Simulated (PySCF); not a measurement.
C$_{4}$H$_{2}$NPS (SMILES N#Cc1pccs1)

```xyz
9

N     3.5747    0.1481    0.1925
C     2.4294    0.0754    0.1357
C     1.0404   -0.0219    0.0686
P     0.1658   -1.4854    0.3561
C    -1.3862   -0.7000    0.0721
C    -1.3821    0.6192   -0.2364
S     0.1328    1.4064   -0.3245
H    -2.3080   -1.2553    0.1432
H    -2.2533    1.2194   -0.4325
```

Geometry: GFN2-xTB.

These are results of PBE0/pcSseg-1, SCF density, gas phase, non-relativistic (PySCF 2.14.0), not measurements.

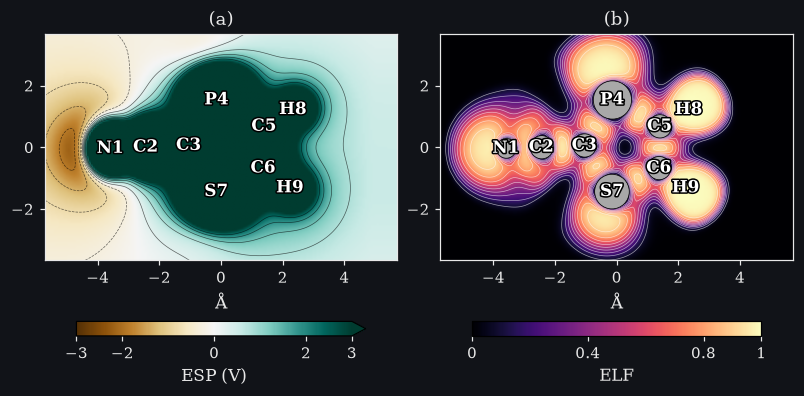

Figure 1. (a) electrostatic potential; (b) electron localisation function on the molecular plane. Grey discs cover the atomic cores in the ELF map.

**Describe what can be read from this map.**

The plane passes through N, C, P, S and H nuclei. C–N (1.15 Å): the ELF peaks at about 0.85 between the atoms: a short, multiple covalent bond. C–C (1.35 Å): the ELF peaks at about 0.95 between the atoms (a covalent bond). C–S (1.71 Å): the ELF peaks at about 0.90 between the atoms; a covalent bond. C–P (1.73 Å): the ELF peaks at about 0.90 between the atoms; localised, covalent bonding. C–H (1.08 Å): the ELF climbs to about 1 towards the hydrogen, as it does in any bond to H (a covalent bond by its length). The ELF also peaks beside S7, N1 and P4, away from the bonds: lone-pair regions. In this plane, outside the dense part of the molecule, the potential is most negative (−2.2 V) near N1.

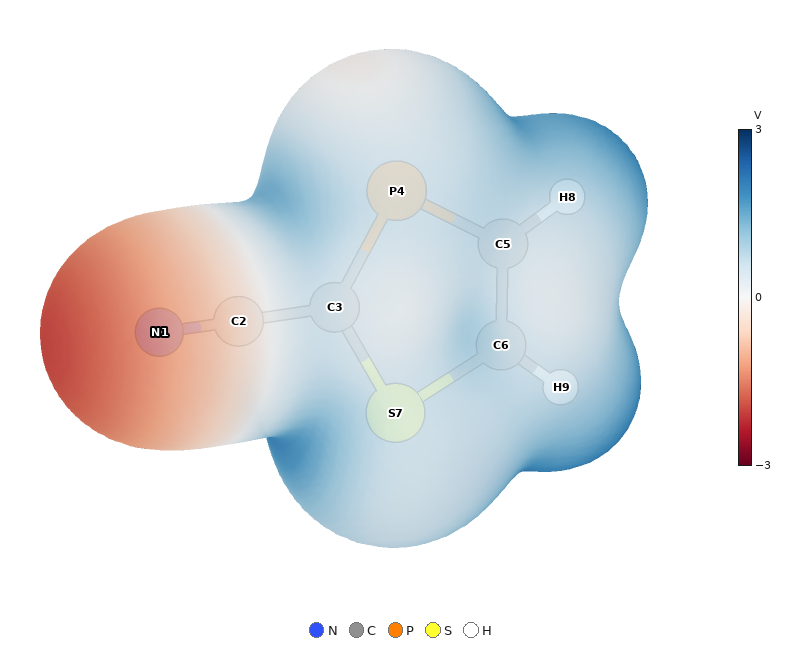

Figure 2. The electrostatic potential painted on the density surface at 0.004 e/bohr³, seen at a tilt; red is negative and blue positive.

**Which sites attract a positive test charge, and which a negative one?**

A positive charge is drawn to the negative regions and a negative charge to the positive ones. The most negative region (about −2.0 V, or −46 kcal/mol for a unit charge) lies over N1, the most positive (about +2.3 V, or +53 kcal/mol for a unit charge) over C6, S7 and H9. N1 is a likely acceptor of a hydrogen bond.

**What dipole moment does the calculation give?**

Its dipole moment is 5.22 D.

The PBE0/pcSseg-1 NMR shielding run behind this (9 atoms in its input) took 15 s of wall time on one thread of Arm Neoverse V2, with a peak memory of 0.69 GiB. The host was shared with other jobs, which can slow a run.
